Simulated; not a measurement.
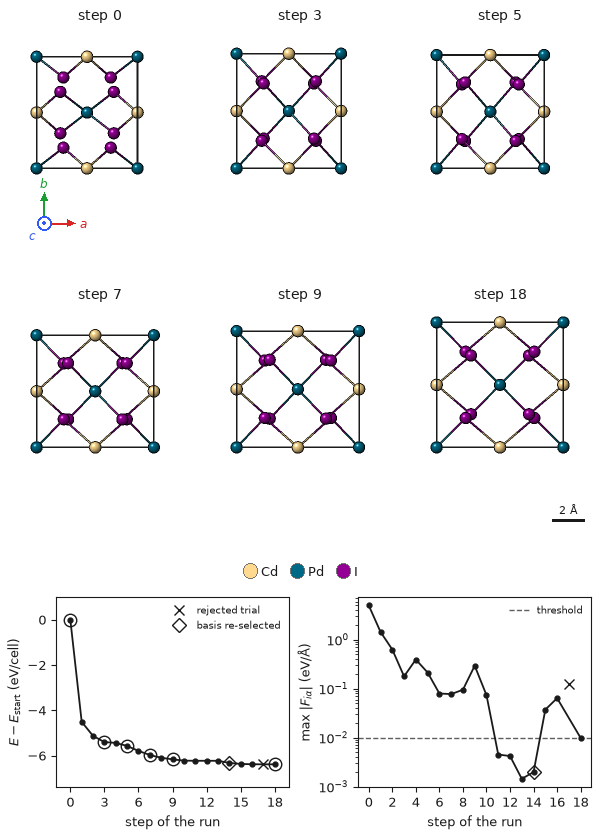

Frames of a relaxation of crystalline CdPdI4 (built on the BPS4-23 type type), marked on the history of the run. A ball-and-stick model of the conventional cell (2 times the calculation's cell), seen along the c axis. Lengths and directions refer to the drawn axes.

Theory: DFT, PBEsol, plane waves, PAW. Settings: plane-wave cutoff 420 eV; k-point mesh 4 × 4 × 4; occupations fermi dirac; smearing width 0.03 eV; no spin polarisation; cell and atoms relaxed; force threshold 0.01 eV/Å; at most 120 steps.

What happens along the run?

Answer. The run was cut off at its time limit before the relaxation converged, so the last structure is only a point on the way. The largest moves relative to the cell, 0.90 Å, are those of I atoms. Pd and Cd stay in place. The volume changes by +12.6 %, with a 6.318 → 7.935 Å (+25.6 %), b 6.988 → 7.824 Å (+12.0 %), c 11.124 → 8.906 Å (−19.9 %). Near-neighbour distances that change, for instance: Cd–I 2.328 → 2.838 Å, I–Pd 2.453 → 2.594 Å. Among the angles between lasting bonds that change: I–Cd–I 115.7° → 170.8°, I–Pd–I 119.4° → 169.9°, I–Pd–I 116.2° → 89.8°. The space group stays I222 (No. 23). After 16 accepted moves (18 points after the start) the energy has fallen by 6.381 eV per cell of the calculation. The largest force component goes from 5 to 0.0098 eV/Å. Pressure: 18.52 GPa at the start and 0.01 GPa at the end. The line search rejected the trial step at point 17 of the run. At 1 point the geometry stayed and the basis and grid were re-selected for the new cell (energy shift of 94.9 meV per cell of the calculation at most each time). The run took 9.3 min on 2 threads of Intel(R) Xeon(R) Processor @ 2.50GHz (Skylake/Cascade Lake) (shared host), peak memory 0.69 GiB. From step 0 to 3: I atoms move most (0.43 Å), volume +6.4 %, energy −5.396 eV per cell of the calculation. From step 3 to 5: I atoms move most (0.20 Å), volume −3.0 %, energy −0.172 eV per cell of the calculation. From step 5 to 7: I atoms move most (0.16 Å), volume −1.4 %, energy −0.401 eV per cell of the calculation. From step 7 to 9: I atoms move most (0.24 Å), energy −0.189 eV per cell of the calculation. From step 9 to 18: I atoms move most (0.36 Å), volume +10.5 %, energy −0.222 eV per cell of the calculation.

| step | E − E(0), meV/atom | largest force component, eV/Å | pressure, GPa | volume, Å³/atom | note |
| --- | --- | --- | --- | --- | --- |
| 0 | 0.00 | 4.9946 | 18.52 | 40.921 |  |
| 1 | -750.91 | 1.4380 | 5.12 | 43.255 |  |
| 2 | -854.03 | 0.6285 | 1.87 | 44.019 |  |
| 3 | -899.40 | 0.1782 | -0.27 | 43.552 |  |
| 4 | -905.50 | 0.3925 | -1.19 | 42.867 |  |
| 5 | -928.11 | 0.2134 | -0.38 | 42.230 |  |
| 6 | -964.31 | 0.0795 | 0.57 | 41.679 |  |
| 7 | -994.93 | 0.0773 | 0.53 | 41.654 |  |
| 8 | -1014.93 | 0.0949 | -0.21 | 41.775 |  |
| 9 | -1026.47 | 0.2933 | -0.68 | 41.685 |  |
| 10 | -1036.09 | 0.0737 | 0.42 | 41.927 |  |
| 11 | -1037.20 | 0.0045 | -0.03 | 42.503 |  |
| 12 | -1037.22 | 0.0042 | 0.02 | 42.542 |  |
| 13 | -1037.22 | 0.0014 | 0.00 | 42.584 |  |
| 14 | -1053.05 | 0.0020 | 0.67 | 42.584 | same geometry, new basis |
| 15 | -1060.20 | 0.0372 | 0.29 | 43.577 |  |
| 16 | -1062.74 | 0.0639 | 0.12 | 45.658 |  |
| 17 | -1061.68 | 0.1226 | -0.35 | 46.973 | rejected |
| 18 | -1063.42 | 0.0098 | 0.01 | 46.072 |  |
